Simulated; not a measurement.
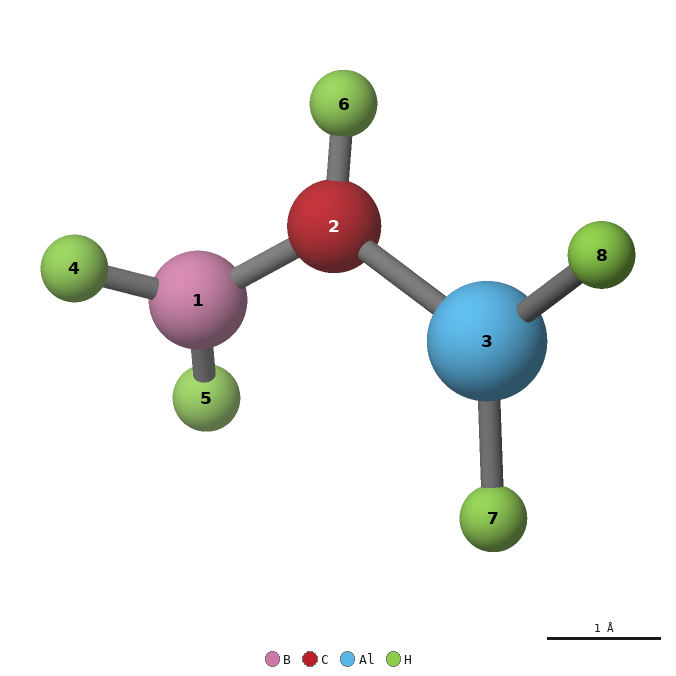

The atoms are numbered. Charge 0, doublet. The geometry was computed by an optimisation with PBE0-D4/def2-TZVP. No frequency run is at hand to confirm it as a minimum.

Give these bond angles: C2–B1–H4, C2–B1–H5, H4–B1–H5, B1–C2–Al3, B1–C2–H6, Al3–C2–H6, C2–Al3–H7, C2–Al3–H8, H7–Al3–H8.

```csv
angle,degrees
C2–B1–H4,120.1
C2–B1–H5,122.3
H4–B1–H5,117.5
B1–C2–Al3,121.5
B1–C2–H6,121.5
Al3–C2–H6,116.1
C2–Al3–H7,119.3
C2–Al3–H8,119.0
H7–Al3–H8,121.7
```

Time and hardware: the PBE0-D4/def2-TZVP relaxation behind this (8 atoms in its input) took 43 s of wall time on 2 threads of Arm Neoverse V2. The host was shared with other jobs. The program was a development build.
